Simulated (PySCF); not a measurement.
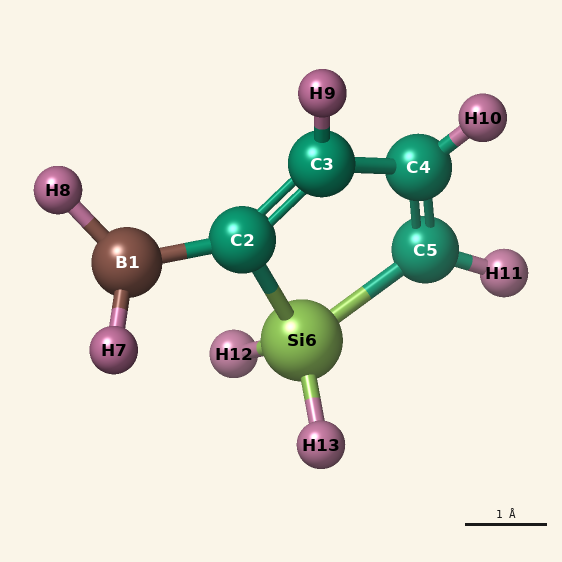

Atoms carry their numbers in the input. Geometry: a frame of a GFN2-xTB molecular-dynamics simulation, not a minimum.

List the bonds and their lengths.

```csv
bond,length (Å),order
B1–C2,1.467,single
B1–H7,1.214,single
B1–H8,1.241,single
C2–C3,1.377,double
C2–Si6,1.936,single
C3–C4,1.475,single
C3–H9,1.114,single
C4–C5,1.362,double
C4–H10,1.053,single
C5–Si6,1.916,single
C5–H11,1.121,single
Si6–H12,1.421,single
Si6–H13,1.399,single
```

Run time: the PBE0/pcSseg-1 NMR shielding run behind this (13 atoms in its input) took 34 s of wall time on one thread (processor not recorded).
